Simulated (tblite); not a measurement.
Property calculation, with input and output: CH4Cl2NV

The run: property calculation of CH4Cl2NV, SMILES [CH3][V](=[NH])([Cl])[Cl]. Method and program: GFN2-xTB, R-SCC (tblite 0.8.0).

The geometry comes from this level: GFN2-xTB.

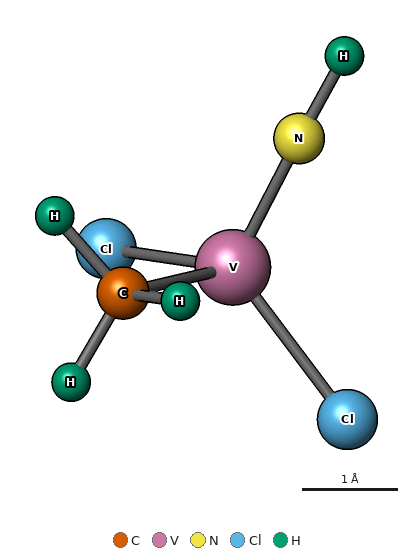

**Figure 1.** The structure (ball-and-stick view, seen at a tilt). Sticks mark near contacts.

### The input (xtb_job.py)
```python
"""GFN2-xTB single point with population analysis"""
import json
import numpy as np
from tblite.interface import Calculator

symbols = ["C", "V", "N", "Cl", "Cl", "H", "H", "H", "H"]
numbers = np.array([6, 23, 7, 17, 17, 1, 1, 1, 1])
positions = np.array([
    [-1.178360, -0.083890, -0.262470],
    [0.850440, 0.154220, -0.233980],
    [1.074820, -0.159490, 1.309170],
    [1.514910, -1.265350, -1.484510],
    [1.115960, 2.074940, -0.745800],
    [-1.476160, -1.090970, 0.040510],
    [-1.496140, 0.084670, -1.297840],
    [-1.681510, 0.638340, 0.385670],
    [1.276030, -0.352460, 2.289260],
]) / 0.5291772  # angstrom to bohr

tb = Calculator("GFN2-xTB", numbers, positions, charge=0, uhf=0)
tb.add("bond-orders")
tb.add("molecular-multipoles")
sp = tb.singlepoint()

thr = 0.3
print(f"Total energy: {sp.get('energy'):.8f} Eh")
eps = np.atleast_2d(sp.get("orbital-energies")) * 27.211386
occ = np.atleast_2d(sp.get("orbital-occupations"))
filled = occ.sum(axis=0) if eps.shape[0] == 1 else occ[0]
homo = np.nonzero(filled > 0.5)[0].max()
print(f"HOMO {eps[0, homo]:.4f} eV")
if homo + 1 < eps.shape[1]:
    print(f"LUMO {eps[0, homo + 1]:.4f} eV, gap {eps[0, homo + 1] - eps[0, homo]:.4f} eV")
mu = sp.get("dipole") * 2.541746
print(f"dipole: {np.linalg.norm(mu):.4f} D, components " + " ".join(f"{c:.4f}" for c in mu))
q = sp.get("charges")
print("atom     charge    atomic energy/Eh")
for i, (s, e) in enumerate(zip(symbols, sp.get("energies"))):
    print(f"{s:<2}{i + 1:<3} {q[i]:9.4f} {e:14.6f}")
bo = sp.get("bond-orders")
bo = bo[..., 0] if bo.ndim == 3 else bo
print("Wiberg-Mayer bond orders above {}:".format(thr))
for i in range(len(symbols)):
    for k in range(i):
        if bo[i, k] > thr:
            print(f"  {symbols[k]}{k + 1}-{symbols[i]}{i + 1}  {bo[i, k]:.3f}")
print("traceless quadrupole (xx xy yy xz yz zz, e bohr^2):", np.round(sp.get("quadrupole"), 4))
out = {k: np.asarray(sp.get(k)).tolist() for k in ("energy", "gradient", "charges", "dipole", "orbital-energies", "orbital-occupations", "bond-orders", "energies", "quadrupole")}
out.update(symbols=symbols, positions=(positions * 0.529177210903).tolist())
json.dump(out, open("results.json", "w"))
```

Run on 1 thread of Arm Neoverse V2, 24 GiB of memory available, shared host.

Run as:
```bash
python xtb_job.py
```

### Log
```
------------------------------------------------------------
  cycle        total energy    energy error   density error
------------------------------------------------------------
      1     -17.38265146712  -1.7513663E+01   2.6031453E-01
      2     -12.76826600481   4.6143855E+00   8.3814251E-01
      3     -18.07051164606  -5.3022456E+00   2.0689179E-01
      4     -18.10687842189  -3.6366776E-02   1.9267969E-01
      5     -18.12521414546  -1.8335724E-02   1.5094190E-01
      6     -18.20674935586  -8.1535210E-02   2.8887779E-02
      7     -18.20754586807  -7.9651221E-04   1.3177738E-02
      8     -18.20849720224  -9.5133418E-04   7.6294041E-03
      9     -18.20851409521  -1.6892965E-05   5.4291147E-03
     10     -18.20854727561  -3.3180397E-05   1.4050239E-03
     11     -18.20854892748  -1.6518736E-06   4.3232144E-04
     12     -18.20854934692  -4.1943954E-07   2.7078181E-04
     13     -18.20854973303  -3.8611373E-07   7.5081104E-05
     14     -18.20854974458  -1.1544902E-08   4.3540138E-05
     15     -18.20854974761  -3.0330192E-09   3.6211830E-05
     16     -18.20854974758   2.9078961E-11   1.6754251E-05
------------------------------------------------------------

 total:                                   0.005 sec
Total energy: -18.20854975 Eh
HOMO -11.2365 eV
LUMO -9.0730 eV, gap 2.1634 eV
dipole: 1.2343 D, components -1.1502 -0.0428 -0.4459
atom     charge    atomic energy/Eh
C 1     -0.1540      -2.123164
V 2      0.3354      -2.234327
N 3     -0.2973      -2.842428
Cl4     -0.1697      -4.570122
Cl5     -0.1698      -4.570153
H 6      0.0818      -0.476293
H 7      0.0700      -0.481794
H 8      0.0815      -0.476390
H 9      0.2222      -0.433880
Wiberg-Mayer bond orders above 0.3:
  C1-V2  1.064
  V2-N3  2.426
  V2-Cl4  1.279
  V2-Cl5  1.279
  C1-H6  0.935
  C1-H7  0.932
  C1-H8  0.935
  N3-H9  0.869
traceless quadrupole (xx xy yy xz yz zz, e bohr^2): [ 0.4314  0.3509 -3.3835  3.0095 -3.0144  2.9522]
```

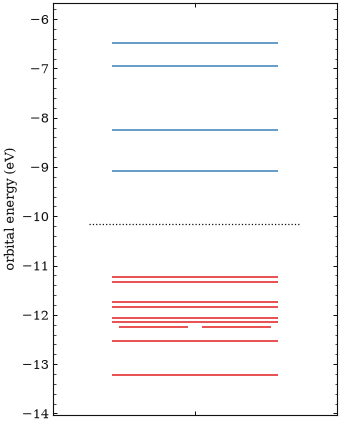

**Figure 2.** Orbital energies near the frontier; the dotted line parts filled from empty levels, and levels within 0.02 eV of each other stand side by side. Highest filled −11.24 eV, lowest empty −9.07 eV, 2.17 eV apart.

### Summary

| quantity | value |
| --- | --- |
| outcome | converged |
| total energy | −18.208550 hartree |
| basis functions | 39 |
| largest force | 0.011 eV/Å |
| HOMO | −11.24 eV |
| LUMO | −9.07 eV |
| dipole moment | 1.23 D |
| peak memory | 0.041 GiB |

Time and hardware: the tblite run behind this (9 atoms in its input) needed 0.12 s of wall time on one thread of Arm Neoverse V2. The machine was shared with other jobs.
